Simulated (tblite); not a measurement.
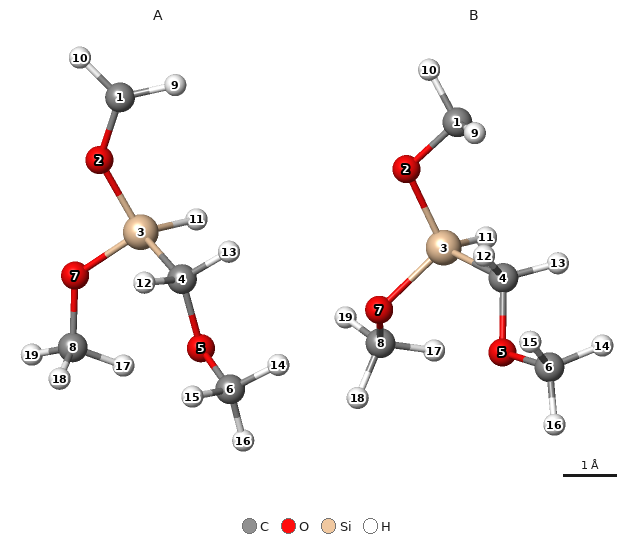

Two geometries of C$_{4}$H$_{11}$O$_{3}$Si (multiplicity 2), drawn at one scale. One is the start of a relaxation, the other its converged end. Style: ball-and-stick. Shown from a free direction.

Method: tblite 0.8.0, GFN2-xTB geometry optimisation, gas phase. 

Question: Which one is relaxed?

Answer: Structure A is the relaxed one. The atom that moves furthest after the best rigid fit is H9 (1.43 Å). By element the largest moves are H 1.43 Å, O 0.81 Å, C 0.63 Å, Si 0.38 Å. Near-neighbour distances that change, for instance: O2–Si3 1.724 → 1.624 Å, Si3–O7 1.704 → 1.611 Å, Si3–C4 1.859 → 1.918 Å, C1–H10 1.129 → 1.072 Å. Among the angles between lasting bonds that change: C1–O2–Si3 111.5° → 133.9°, H9–C1–H10 105.6° → 122.1°, Si3–O7–C8 113.6° → 127.6°. Among other motions, groups turn about Si3–O7 by about 65°, O7–C8 by about 65°, Si3–C4 by about 25°. Over 132 geometry steps the energy falls by 29.6 kcal/mol. Cost: 1 s on 1 thread of Arm Neoverse V1 (shared host).
